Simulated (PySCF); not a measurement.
## Geometry relaxation, with input and output: CuHO

CuHO, SMILES [Cu]O, computed with PBE0/def2-TZVP, RKS, dispersion D4 (PySCF 2.14.0).

The atoms were displaced at random from an optimised geometry. Figures and captions count atoms from 1; the log counts them from 0 in places.

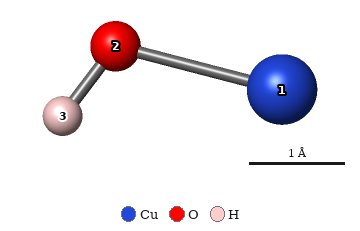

*The starting structure (ball-and-stick view, seen at an oblique angle; atoms are numbered from 1 in the order of the input). Sticks mark near contacts.*

Bond lengths as drawn: Cu–O 1.84 Å and H–O 0.93 Å.

The input (run.py)
```python
from pyscf import gto, dft
from pyscf.geomopt.geometric_solver import kernel as optimise

mol = gto.M(
    atom='geometry.xyz',
    basis='def2-tzvp',
    verbose=3,
    max_memory=1860,
)

mf = dft.RKS(mol)
mf.xc = 'pbe0'
mf = mf.density_fit(auxbasis='def2-universal-jkfit')
mf.conv_tol = 1e-09
mf.max_cycle = 100
mf.grids.level = 4
mf.disp = 'd4'
converged, mol_eq = optimise(mf, maxsteps=100)
print('converged:', converged)
print(mol_eq.tostring())

mf.reset(mol_eq)
mol = mol_eq
mf.kernel()
etot = mf.e_tot
print('E = %.10f Eh' % etot)
```

File geometry.xyz
```
3

Cu    -1.163924     0.274171    -0.580898
O      0.479508     0.271246     0.253673
H      0.790953    -0.592936     0.371214
```

Machine: 1 thread of Arm Neoverse V2, 24 GiB of memory available, shared host.

Run as:
```bash
OMP_NUM_THREADS=1 python run.py
```

Output
```
#|     Arguments passed to driver run_optimizer():      |#
customengine              <pyscf.geomopt.geometric_solver.PySCFEngine object>
maxiter                   100
----------------------------------------------------------
Custom engine selected.
Bonds will be generated from interatomic distances less than 1.20 times sum of covalent radii
9 internal coordinates being used (instead of 9 Cartesians)
Internal coordinate system (atoms numbered from 1):
Distance 1-2
Distance 2-3
Angle 1-2-3
Translation-X 1-3
Translation-Y 1-3
Translation-Z 1-3
Rotation-A 1-3
Rotation-B 1-3
Rotation-C 1-3
<class 'geometric.internal.Distance'> : 2
<class 'geometric.internal.Angle'> : 1
<class 'geometric.internal.TranslationX'> : 1
<class 'geometric.internal.TranslationY'> : 1
<class 'geometric.internal.TranslationZ'> : 1
<class 'geometric.internal.RotationA'> : 1
<class 'geometric.internal.RotationB'> : 1
<class 'geometric.internal.RotationC'> : 1
> ===== Optimization Info: ====
> Job type: Energy minimization
> Maximum number of optimization cycles: 100
> Initial / maximum trust radius (Angstrom): 0.100 / 0.300
> Convergence Criteria:
> Will converge when all 5 criteria are reached:
>  |Delta-E| < 1.00e-06
>  RMS-Grad  < 3.00e-04
>  Max-Grad  < 4.50e-04
>  RMS-Disp  < 1.20e-03
>  Max-Disp  < 1.80e-03
> === End Optimization Info ===

Geometry optimization cycle 1
Cartesian coordinates (Angstrom)
 Atom        New coordinates             dX        dY        dZ
  Cu  -1.163924   0.274171  -0.580898    0.000000  0.000000  0.000000
   O   0.479508   0.271246   0.253673    0.000000  0.000000  0.000000
   H   0.790953  -0.592936   0.371214    0.000000  0.000000  0.000000

WARN: Mole.unit (angstrom) is changed to Bohr

converged SCF energy = -1716.03294994977
--------------- DFRKS_Scanner gradients ---------------
         x                y                z
0 Cu    -0.0162705276     0.0009801812    -0.0082193197
1 O     0.0280658013    -0.0387654225     0.0124531700
2 H    -0.0118086608     0.0377854396    -0.0042205593
----------------------------------------------
cycle 1: E = -1716.03294995  dE = -1716.03  norm(grad) = 0.0660589
Step    0 : Gradient = 3.814e-02/4.945e-02 (rms/max) Energy = -1716.0329499498
Hessian Eigenvalues: 5.00000e-02 5.00000e-02 5.00000e-02 ... 1.60000e-01 2.29891e-01 6.34589e-01

Geometry optimization cycle 2
Cartesian coordinates (Angstrom)
 Atom        New coordinates             dX        dY        dZ
  Cu  -1.140630   0.267290  -0.569453    0.023294 -0.006881  0.011445
   O   0.464837   0.291157   0.246866   -0.014671  0.019911 -0.006807
   H   0.782756  -0.605972   0.366154   -0.008197 -0.013036 -0.005060
converged SCF energy = -1716.03523339367
--------------- DFRKS_Scanner gradients ---------------
         x                y                z
0 Cu    -0.0051753373     0.0003948926    -0.0026107546
1 O     0.0050759026    -0.0025331800     0.0024756264
2 H     0.0000870370     0.0021369678     0.0001445373
----------------------------------------------
cycle 2: E = -1716.03523339  dE = -0.00228344  norm(grad) = 0.00875567
Step    1 : Displace = 2.339e-02/2.679e-02 (rms/max) Trust = 1.000e-01 (=) Grad = 5.055e-03/6.190e-03 (rms/max) E (change) = -1716.0352333937 (-2.283e-03) Quality = 1.140
Hessian Eigenvalues: 4.99997e-02 5.00000e-02 5.00000e-02 ... 1.54816e-01 1.91765e-01 6.65606e-01

Geometry optimization cycle 3
Cartesian coordinates (Angstrom)
 Atom        New coordinates             dX        dY        dZ
  Cu  -1.128728   0.262893  -0.563676    0.011902 -0.004397  0.005777
   O   0.461531   0.295879   0.245129   -0.003306  0.004722 -0.001737
   H   0.774635  -0.606248   0.361750   -0.008120 -0.000276 -0.004404
converged SCF energy = -1716.03533957912
--------------- DFRKS_Scanner gradients ---------------
         x                y                z
0 Cu     0.0001255759     0.0000699021     0.0000657131
1 O    -0.0004286384     0.0004280863    -0.0001830689
2 H     0.0002920675    -0.0004997375     0.0001247541
----------------------------------------------
cycle 3: E = -1716.03533958  dE = -0.000106185  norm(grad) = 0.000880955
Step    2 : Displace = 1.026e-02/1.387e-02 (rms/max) Trust = 1.414e-01 (+) Grad = 5.086e-04/6.329e-04 (rms/max) E (change) = -1716.0353395791 (-1.062e-04) Quality = 0.992
Hessian Eigenvalues: 4.99959e-02 5.00000e-02 5.00000e-02 ... 1.49168e-01 2.00750e-01 6.74693e-01

Geometry optimization cycle 4
Cartesian coordinates (Angstrom)
 Atom        New coordinates             dX        dY        dZ
  Cu  -1.128527   0.262647  -0.563624    0.000201 -0.000246  0.000052
   O   0.462133   0.296004   0.245255    0.000602  0.000125  0.000125
   H   0.774171  -0.606073   0.361344   -0.000464  0.000175 -0.000405
converged SCF energy = -1716.03534017326
--------------- DFRKS_Scanner gradients ---------------
         x                y                z
0 Cu     0.0000252405     0.0000382656     0.0000133265
1 O    -0.0001238176     0.0000208577    -0.0000476128
2 H     0.0000876939    -0.0000608434     0.0000415883
----------------------------------------------
cycle 4: E = -1716.03534017  dE = -5.94138e-07  norm(grad) = 0.000182848
```

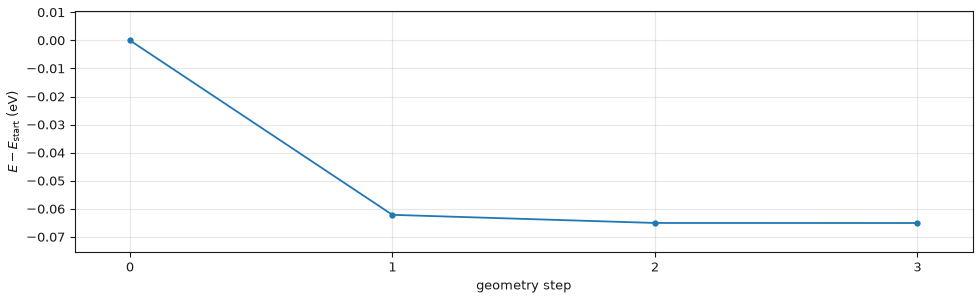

*Progress of the relaxation, step by step (steps are counted from 0).*

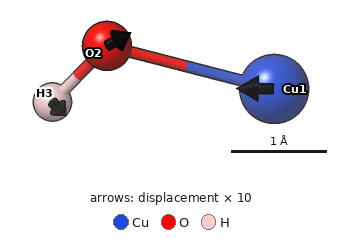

*The starting structure with the displacements as black arrows, magnified 10 times (ball-and-stick view, seen at a tilt). The two geometries are laid on each other by the best rigid fit.*

After 3 geometry steps the energy has fallen by 0.065 eV. Largest force component: 2 eV/Å at the start, 0.0064 eV/Å at the end. Cu1 moves most after the best rigid fit: 0.041 Å. By element the largest moves are Cu 0.041 Å, O 0.032 Å, H 0.024 Å. Among the contacts that change: Cu1–O2 1.843 → 1.785 Å, O2–H3 0.926 → 0.962 Å. (Atoms are counted from 1 in the order of the input.)

```
Step    3 : Displace = 5.286e-04/6.724e-04 (rms/max) Trust = 2.000e-01 (+) Grad = 1.056e-04/1.343e-04 (rms/max) E (change) = -1716.0353401733 (-5.941e-07) Quality = 1.285
Hessian Eigenvalues: 4.99959e-02 5.00000e-02 5.00000e-02 ... 1.49168e-01 2.00750e-01 6.74693e-01
Converged! =D

converged: True
Cu         -1.12852704        0.26264725       -0.56362360
O           0.46213273        0.29600386        0.24525473
H           0.77417095       -0.60607309        0.36134439
converged SCF energy = -1716.03534017326
E = -1716.0353401733 Eh
```

Trajectory as extended XYZ (Å, eV, eV/Å), 4 frames, from step=0 to step=3
```
3
Properties=species:S:1:pos:R:3:forces:R:3 step=0 energy=-46695.63541
Cu   -1.1639    0.2742   -0.5809    0.8367  -0.0504   0.4227
O     0.4795    0.2712    0.2537   -1.4432   1.9934  -0.6404
H     0.7910   -0.5929    0.3712    0.6072  -1.9430   0.2170
3
Properties=species:S:1:pos:R:3:forces:R:3 step=1 energy=-46695.69755
Cu   -1.1406    0.2673   -0.5695    0.2661  -0.0203   0.1343
O     0.4648    0.2912    0.2469   -0.2610   0.1303  -0.1273
H     0.7828   -0.6060    0.3662   -0.0045  -0.1099  -0.0074
3
Properties=species:S:1:pos:R:3:forces:R:3 step=2 energy=-46695.70044
Cu   -1.1287    0.2629   -0.5637   -0.0065  -0.0036  -0.0034
O     0.4615    0.2959    0.2451    0.0220  -0.0220   0.0094
H     0.7746   -0.6062    0.3618   -0.0150   0.0257  -0.0064
3
Properties=species:S:1:pos:R:3:forces:R:3 step=3 energy=-46695.70045
Cu   -1.1285    0.2626   -0.5636   -0.0013  -0.0020  -0.0007
O     0.4621    0.2960    0.2453    0.0064  -0.0011   0.0024
H     0.7742   -0.6061    0.3613   -0.0045   0.0031  -0.0021
```

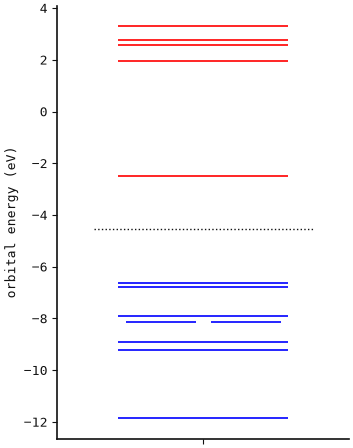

*Orbital energies near the frontier; the dotted line parts filled from empty levels, and levels within 0.02 eV of each other stand side by side.*

Highest filled −6.63 eV, lowest empty −2.47 eV, 4.16 eV apart.

Key numbers

- outcome: converged
- total energy: −1716.035340 hartree
- dispersion energy: −0.000789 hartree
- basis functions: 82
- HOMO: −6.63 eV
- LUMO: −2.47 eV
- dipole moment: 4.12 D
- wall time: 38 s
- peak memory: 0.8 GiB
